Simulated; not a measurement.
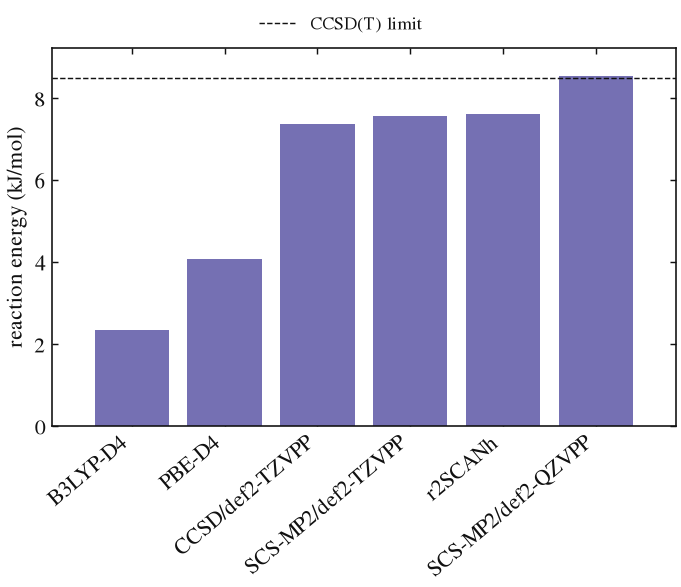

Electronic reaction energy of BSiH₄Cl ([SiH3]BCl) + SiHF₃ (F[SiH](F)F) → BSiHClF₃ (F[Si](F)(F)BCl) + SiH₄ ([SiH4]) (SMILES in brackets) at several levels (functionals in def2-TZVPP unless a basis is named), isolated molecules at PBE0-D4 triple-zeta geometries, minima by their frequencies, no zero-point or thermal terms. The line is frozen-core CCSD(T) at the basis limit (MP2 extrapolated from triple and quadruple zeta, plus CCSD(T) less MP2 in a smaller set). No dispersion term is added to r2SCANh. The distance of CCSD/def2-TZVPP, SCS-MP2/def2-TZVPP and SCS-MP2/def2-QZVPP to the limit includes basis error.

What range do the values span, the line included?

Answer. From 2.3 kJ/mol (B3LYP-D4) to 8.5 kJ/mol (SCS-MP2/def2-QZVPP).

What do zero-point energy and temperature add?

Answer. Zero-point change −2.9 kJ/mol; at 298.15 K and 1 bar the CCSD(T) limit plus thermal terms gives an enthalpy of reaction of 7.6 and a free energy of 12.1 kJ/mol (harmonic PBE0-D4 modes, ideal gas).
